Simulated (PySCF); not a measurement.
# CF₄ (charge +1): geometry relaxation (part 1 of 2)

System: CF₄, charge +1, multiplicity 2.
Method: PBE/6-31G*, UKS (PySCF 2.14.0).

The atoms were displaced at random from an optimised geometry. The geometry is that of the parent species in another charge or spin state.

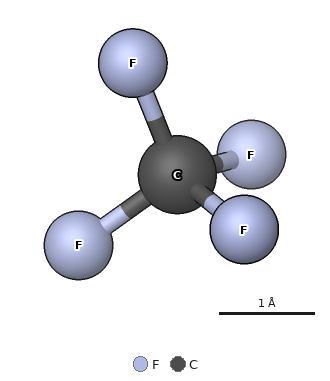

The structure as given in the input (ball-and-stick view, seen at a tilt).

Input file (calc.py):
```python
from pyscf import gto, dft, symm
from pyscf.hessian import thermo
from pyscf.geomopt.geometric_solver import kernel as optimise

mol = gto.Mole()
mol.atom = '''
F       -0.875738       0.040060       0.972360
C        0.006684      -0.000960      -0.029961
F        1.152831      -0.492274       0.406244
F       -0.491504      -0.794785      -0.947544
F        0.208425       1.216794      -0.461859
'''
mol.verbose = 3
mol.charge = 1
mol.basis = '6-31g*'
mol.max_memory = 1860
mol.spin = 1
mol.build()

myscf = dft.UKS(mol, xc='pbe')
myscf.conv_tol = 1e-10
myscf.grids.level = 4
myscf = myscf.newton()
converged, mol_eq = optimise(myscf, maxsteps=80)
print('converged:', converged)
print(mol_eq.tostring())

myscf.reset(mol_eq)
mol = mol_eq
myscf.kernel()
etot = myscf.e_tot
print('E = %.10f Eh' % etot)
hess = myscf.Hessian().kernel()
modes = thermo.harmonic_analysis(mol, hess)
thermo.dump_normal_mode(mol, modes)
symm.geom.TOLERANCE = 1e-3  # for the symmetry number
th = thermo.thermo(myscf, modes['freq_au'], 298.15, 101325)
thermo.dump_thermo(mol, th)
```

Run on 1 thread of Arm Neoverse V1, 24 GiB of memory available, shared host.

Launch command:
```bash
OMP_NUM_THREADS=1 python calc.py
```

What the program printed:
```
#|     Arguments passed to driver run_optimizer():      |#
customengine              <pyscf.geomopt.geometric_solver.PySCFEngine object>
maxiter                   80
----------------------------------------------------------
Custom engine selected.
Bonds will be generated from interatomic distances less than 1.20 times sum of covalent radii
15 internal coordinates being used (instead of 15 Cartesians)
Internal coordinate system (atoms numbered from 1):
Distance 1-2
Distance 2-3
Distance 2-4
Distance 2-5
Angle 1-2-3
Angle 1-2-4
Angle 1-2-5
Angle 3-2-4
Angle 3-2-5
Angle 4-2-5
Translation-X 1-5
Translation-Y 1-5
Translation-Z 1-5
Rotation-A 1-5
Rotation-B 1-5
Rotation-C 1-5
<class 'geometric.internal.Distance'> : 4
<class 'geometric.internal.Angle'> : 6
<class 'geometric.internal.TranslationX'> : 1
<class 'geometric.internal.TranslationY'> : 1
<class 'geometric.internal.TranslationZ'> : 1
<class 'geometric.internal.RotationA'> : 1
<class 'geometric.internal.RotationB'> : 1
<class 'geometric.internal.RotationC'> : 1
> ===== Optimization Info: ====
> Job type: Energy minimization
> Maximum number of optimization cycles: 80
> Initial / maximum trust radius (Angstrom): 0.100 / 0.300
> Convergence Criteria:
> Will converge when all 5 criteria are reached:
>  |Delta-E| < 1.00e-06
>  RMS-Grad  < 3.00e-04
>  Max-Grad  < 4.50e-04
>  RMS-Disp  < 1.20e-03
>  Max-Disp  < 1.80e-03
> === End Optimization Info ===

Geometry optimization cycle 1
Cartesian coordinates (Angstrom)
 Atom        New coordinates             dX        dY        dZ
   F  -0.875738   0.040060   0.972360    0.000000  0.000000 -0.000000
   C   0.006684  -0.000960  -0.029961    0.000000  0.000000  0.000000
   F   1.152831  -0.492274   0.406244    0.000000  0.000000  0.000000
   F  -0.491504  -0.794785  -0.947544    0.000000  0.000000  0.000000
   F   0.208425   1.216794  -0.461859    0.000000  0.000000  0.000000

WARN: Mole.unit (angstrom) is changed to Bohr

WARN: HOMO -0.421411895706381 >= LUMO -0.421411895706381

converged SCF energy = -436.546541379548  <S^2> = 0.75124879  2S+1 = 2.0012484
--------------- SecondOrderUKS_Scanner gradients ---------------
         x                y                z
0 F     0.0146995530    -0.0033984433    -0.0113751575
1 C     0.0006826383     0.0031292284    -0.0114025138
2 F    -0.0199306970     0.0083789249    -0.0023199118
3 F     0.0079346044     0.0157216956     0.0174524754
4 F    -0.0033851241    -0.0238455554     0.0076517380
----------------------------------------------
cycle 1: E = -436.54654138  dE = -436.547  norm(grad) = 0.0471535
Step    0 : Gradient = 2.109e-02/2.527e-02 (rms/max) Energy = -436.5465413795
Hessian Eigenvalues: 5.00000e-02 5.00000e-02 5.00000e-02 ... 6.16570e-01 6.40706e-01 6.50911e-01

Geometry optimization cycle 2
Cartesian coordinates (Angstrom)
 Atom        New coordinates             dX        dY        dZ
   F  -0.901223   0.052589   0.980714   -0.025485  0.012529  0.008354
   C   0.006734  -0.003526  -0.020483    0.000050 -0.002566  0.009478
   F   1.177778  -0.502828   0.395474    0.024947 -0.010554 -0.010770
   F  -0.491493  -0.809971  -0.956293    0.000011 -0.015186 -0.008749
   F   0.208850   1.233320  -0.460523    0.000425  0.016526  0.001336
converged SCF energy = -436.548528878603  <S^2> = 0.75128397  2S+1 = 2.0012836
--------------- SecondOrderUKS_Scanner gradients ---------------
         x                y                z
0 F    -0.0016997433    -0.0004663005     0.0019657135
1 C     0.0010419477     0.0018638133    -0.0062966772
2 F     0.0002020041     0.0001669680     0.0005276895
3 F     0.0012050921     0.0034195386     0.0029051154
4 F    -0.0007468543    -0.0050019321     0.0009054591
----------------------------------------------
cycle 2: E = -436.548528879  dE = -0.0019875  norm(grad) = 0.00997534
Step    1 : Displace = 2.193e-02/2.957e-02 (rms/max) Trust = 1.000e-01 (=) Grad = 4.461e-03/6.649e-03 (rms/max) E (change) = -436.5485288786 (-1.987e-03) Quality = 1.066
Hessian Eigenvalues: 4.99996e-02 5.00000e-02 5.00000e-02 ... 6.00927e-01 6.45072e-01 6.57477e-01

Geometry optimization cycle 3
Cartesian coordinates (Angstrom)
 Atom        New coordinates             dX        dY        dZ
   F  -0.900769   0.055682   0.979368    0.000454  0.003093 -0.001346
   C   0.005870  -0.003624  -0.019899   -0.000864 -0.000098  0.000584
   F   1.177412  -0.504090   0.393796   -0.000366 -0.001262 -0.001678
   F  -0.491089  -0.816601  -0.957308    0.000404 -0.006629 -0.001014
   F   0.209079   1.239273  -0.457500    0.000229  0.005953  0.003023
converged SCF energy = -436.548605239679  <S^2> = 0.75128581  2S+1 = 2.0012854
--------------- SecondOrderUKS_Scanner gradients ---------------
         x                y                z
0 F    -0.0015810515    -0.0002153277     0.0021067876
1 C     0.0009993799     0.0014378862    -0.0046789763
2 F     0.0007172491    -0.0003655801     0.0008442707
3 F     0.0000261982     0.0003751141     0.0009787304
4 F    -0.0001574463    -0.0012507357     0.0007578175
----------------------------------------------
cycle 3: E = -436.54860524  dE = -7.63611e-05  norm(grad) = 0.00604709
Step    2 : Displace = 4.616e-03/6.751e-03 (rms/max) Trust = 1.414e-01 (+) Grad = 2.704e-03/4.996e-03 (rms/max) E (change) = -436.5486052397 (-7.636e-05) Quality = 1.279
Hessian Eigenvalues: 4.99739e-02 5.00000e-02 5.00000e-02 ... 6.12577e-01 6.45208e-01 7.11030e-01

Geometry optimization cycle 4
Cartesian coordinates (Angstrom)
 Atom        New coordinates             dX        dY        dZ
   F  -0.901253   0.058663   0.977994   -0.000484  0.002981 -0.001375
   C   0.004804  -0.004395  -0.016406   -0.001066 -0.000772  0.003492
   F   1.177444  -0.504530   0.391421    0.000032 -0.000440 -0.002374
   F  -0.489357  -0.818441  -0.958308    0.001732 -0.001841 -0.001000
   F   0.208499   1.241064  -0.457022   -0.000580  0.001791  0.000479
converged SCF energy = -436.548640129267  <S^2> = 0.75128507  2S+1 = 2.0012847
--------------- SecondOrderUKS_Scanner gradients ---------------
         x                y                z
0 F    -0.0013472943     0.0001202713     0.0014244422
1 C     0.0010416597     0.0007255838    -0.0022483153
2 F     0.0006397339    -0.0004200166     0.0003375816
3 F    -0.0002172805    -0.0004606393     0.0000701948
4 F    -0.0001133213     0.0000155176     0.0004259037
----------------------------------------------
cycle 4: E = -436.548640129  dE = -3.48896e-05  norm(grad) = 0.00341813
Step    3 : Displace = 2.853e-03/3.941e-03 (rms/max) Trust = 2.000e-01 (+) Grad = 1.529e-03/2.582e-03 (rms/max) E (change) = -436.5486401293 (-3.489e-05) Quality = 1.393
Hessian Eigenvalues: 4.98176e-02 5.00000e-02 5.00000e-02 ... 6.15307e-01 6.45271e-01 7.03323e-01

Geometry optimization cycle 5
Cartesian coordinates (Angstrom)
 Atom        New coordinates             dX        dY        dZ
   F  -0.900601   0.060019   0.976922    0.000652  0.001355 -0.001072
   C   0.003367  -0.004865  -0.013443   -0.001438 -0.000470  0.002963
   F   1.176437  -0.503612   0.390679   -0.001007  0.000918 -0.000742
   F  -0.488054  -0.818145  -0.959426    0.001303  0.000296 -0.001119
   F   0.208561   1.241313  -0.458199    0.000062  0.000249 -0.001177
converged SCF energy = -436.548654817258  <S^2> = 0.75128384  2S+1 = 2.0012834
--------------- SecondOrderUKS_Scanner gradients ---------------
         x                y                z
0 F    -0.0004866146     0.0001678644     0.0003816003
1 C     0.0009426359     0.0000884174    -0.0001830163
2 F    -0.0001424916    -0.0000855097    -0.0001125015
3 F    -0.0001809667    -0.0004534320    -0.0002307556
4 F    -0.0001300425     0.0002630720     0.0001550781
----------------------------------------------
cycle 5: E = -436.548654817  dE = -1.4688e-05  norm(grad) = 0.0013351
Step    4 : Displace = 1.949e-03/3.591e-03 (rms/max) Trust = 2.828e-01 (+) Grad = 5.971e-04/9.643e-04 (rms/max) E (change) = -436.5486548173 (-1.469e-05) Quality = 1.195
Hessian Eigenvalues: 4.94542e-02 5.00000e-02 5.00000e-02 ... 6.18825e-01 6.42776e-01 6.60375e-01

Geometry optimization cycle 6
Cartesian coordinates (Angstrom)
 Atom        New coordinates             dX        dY        dZ
   F  -0.900365   0.059929   0.976699    0.000236 -0.000089 -0.000223
   C   0.002543  -0.004744  -0.012833   -0.000824  0.000121  0.000610
   F   1.176024  -0.502576   0.391155   -0.000413  0.001037  0.000476
   F  -0.487826  -0.817216  -0.959901    0.000228  0.000929 -0.000475
   F   0.209110   1.240927  -0.459424    0.000549 -0.000386 -0.001225
converged SCF energy = -436.54865716667  <S^2> = 0.75128367  2S+1 = 2.0012833
--------------- SecondOrderUKS_Scanner gradients ---------------
         x                y                z
0 F    -0.0001623517     0.0000683240     0.0000826433
1 C     0.0007870297    -0.0000573880     0.0002367640
2 F    -0.0003923139     0.0000802294    -0.0001656979
3 F    -0.0001182437    -0.0001900491    -0.0001717883
4 F    -0.0001116543     0.0000792805     0.0000283512
----------------------------------------------
cycle 6: E = -436.548657167  dE = -2.34941e-06  norm(grad) = 0.00100179
Step    5 : Displace = 9.571e-04/1.151e-03 (rms/max) Trust = 3.000e-01 (+) Grad = 4.480e-04/8.239e-04 (rms/max) E (change) = -436.5486571667 (-2.349e-06) Quality = 1.315
Hessian Eigenvalues: 4.74660e-02 4.99986e-02 5.00000e-02 ... 5.19340e-01 6.41360e-01 7.41156e-01

Geometry optimization cycle 7
Cartesian coordinates (Angstrom)
 Atom        New coordinates             dX        dY        dZ
   F  -0.900462   0.060025   0.976425   -0.000097  0.000096 -0.000274
   C   0.001678  -0.004378  -0.012852   -0.000864  0.000366 -0.000019
   F   1.175842  -0.501482   0.391736   -0.000183  0.001094  0.000581
   F  -0.487651  -0.816530  -0.960236    0.000175  0.000686 -0.000335
   F   0.209808   1.240756  -0.460456    0.000698 -0.000171 -0.001033
converged SCF energy = -436.548658241014  <S^2> = 0.75128372  2S+1 = 2.0012833
--------------- SecondOrderUKS_Scanner gradients ---------------
         x                y                z
0 F    -0.0000140733    -0.0000210104    -0.0000200278
1 C     0.0005659182    -0.0000800228     0.0002825350
2 F    -0.0003948786     0.0001450157    -0.0001192300
3 F    -0.0000874271    -0.0000105545    -0.0000959932
4 F    -0.0000666871    -0.0000529952    -0.0000370353
----------------------------------------------
cycle 7: E = -436.548658241  dE = -1.07434e-06  norm(grad) = 0.00079013
Step    6 : Displace = 7.467e-04/9.384e-04 (rms/max) Trust = 3.000e-01 (=) Grad = 3.534e-04/6.376e-04 (rms/max) E (change) = -436.5486582410 (-1.074e-06) Quality = 1.327
Hessian Eigenvalues: 4.03662e-02 4.99973e-02 5.00000e-02 ... 4.44734e-01 6.41431e-01 7.69892e-01

Geometry optimization cycle 8
Cartesian coordinates (Angstrom)
 Atom        New coordinates             dX        dY        dZ
   F  -0.900883   0.060698   0.975909   -0.000421  0.000673 -0.000516
   C   0.000663  -0.003788  -0.013176   -0.001015  0.000590 -0.000324
   F   1.175731  -0.500350   0.392227   -0.000111  0.001132  0.000491
   F  -0.487222  -0.816158  -0.960538    0.000429  0.000372 -0.000302
   F   0.210513   1.240928  -0.461344    0.000705  0.000172 -0.000887
converged SCF energy = -436.548658972754  <S^2> = 0.75128378  2S+1 = 2.0012834
--------------- SecondOrderUKS_Scanner gradients ---------------
         x                y                z
0 F     0.0000428961    -0.0000690715    -0.0000439109
1 C     0.0002883505    -0.0000548719     0.0001933171
2 F    -0.0002507364     0.0001300205    -0.0000500364
3 F    -0.0000637219     0.0000680451    -0.0000334817
4 F    -0.0000132743    -0.0000936433    -0.0000553544
----------------------------------------------
cycle 8: E = -436.548658973  dE = -7.3174e-07  norm(grad) = 0.000485969
```

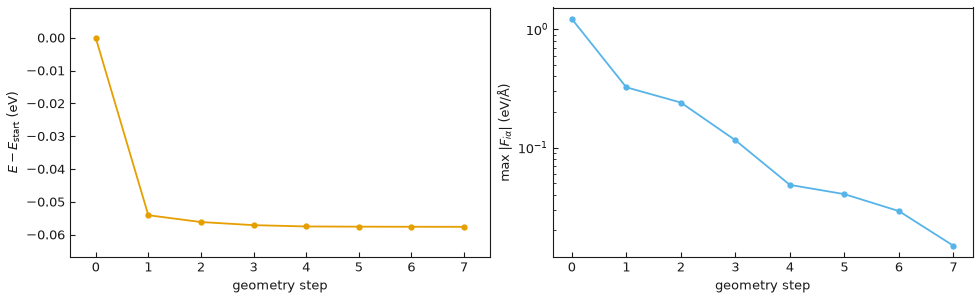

Progress of the relaxation, step by step (steps are counted from 0).

The PySCF run behind this (5 atoms in its input) took 6.8 min (wall time) on one thread of Arm Neoverse V1. The machine was shared, so the time is rough.
